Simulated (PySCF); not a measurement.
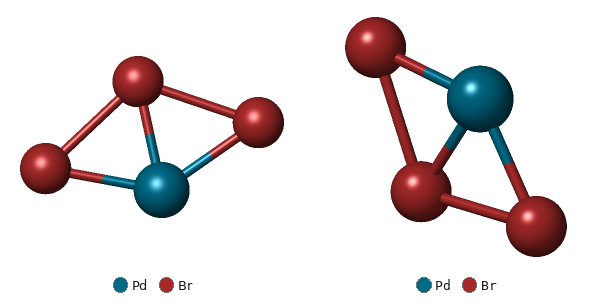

Both panels show the same species.

Charge +1, singlet. The geometry was computed by an optimisation with PBE0/def2-SVP with core potentials.

**Give the formula.**

PdBr3(+), 4 atoms: 1 palladium and 3 bromine.

**Give the symmetry (Schoenflies symbol).**

C2v.

**Count the bonded pairs by element.**

3 Br–Pd, 2 Br–Br. Sticks follow a distance rule.

**How many sets of symmetry-equivalent atoms are there?**

3: 1 Pd, 1 Br, 2 Br.

More results for the same structure follow; atom numbers are the same in all pictures, views and colours differ.

Electronic properties

Properties computed with RKS-based PBE0, Pd def2-SVP with ECP28, Br def2-SVP; scalar-relativistic core potentials; density fitting (PySCF 2.14.0).

What does the calculation give?

- HOMO energy (Kohn–Sham orbital): −13.43 eV
- LUMO energy (Kohn–Sham orbital): −10.59 eV
- HOMO–LUMO gap: 2.84 eV
- mean static polarisability: 81.9 bohr³
- ideal-gas entropy at 298 K (rigid rotor, harmonic): 377.1 J/(mol K)
- harmonic zero-point energy: 5.9 kJ/mol

Vibrations

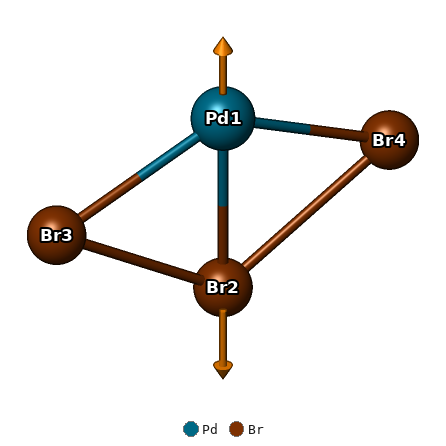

The arrows show one normal mode. Harmonic vibrations computed with RKS-based PBE0, Pd def2-SVP with ECP28, Br def2-SVP; scalar-relativistic core potentials; density fitting (PySCF 2.14.0) at a stationary point of the same level.

**At what wavenumber does it lie?**

317 cm⁻¹, symmetry a1 in C2v, infrared intensity 0.0 km/mol; it is mode 6 of 6 counted from the lowest.

Thermal motion

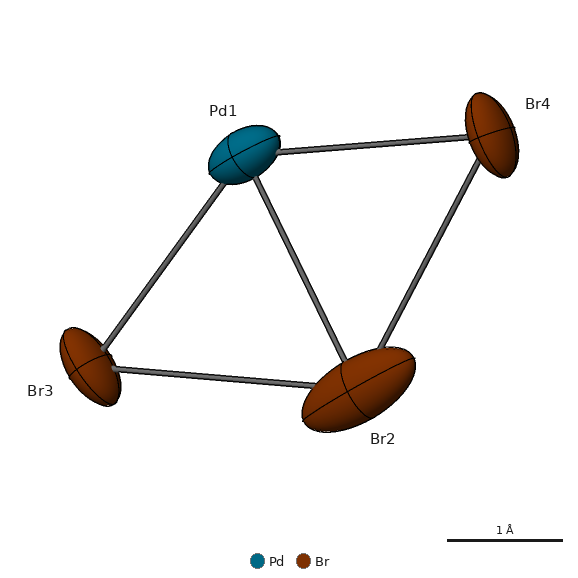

Displacement ellipsoids at the 50 % level, enlarged 3 times, from the internal vibrations of the free molecule (harmonic, no overall translation or rotation; no half-axis is drawn under 0.075 Å). Vibrations computed with RKS-based PBE0, Pd def2-SVP with ECP28, Br def2-SVP; scalar-relativistic core potentials; density fitting (PySCF 2.14.0). Temperature: 298 K.

**Which atom moves most?**

Br2, with U_eq = 0.0078 Å².

Give the displacement parameters, one line for each set of equivalent atoms.

```
    atom  U_eq (Å²)   rms amplitudes (Å)
     Pd1     0.0037  0.048, 0.050, 0.080
     Br2     0.0078  0.047, 0.060, 0.132
Br3, Br4     0.0040  0.042, 0.057, 0.084
```

The search tried a few shapes and spins; others may lie lower.

Time and hardware: the PySCF run behind this (4 atoms in its input) took 74 s of wall time on 4 threads (processor not recorded).
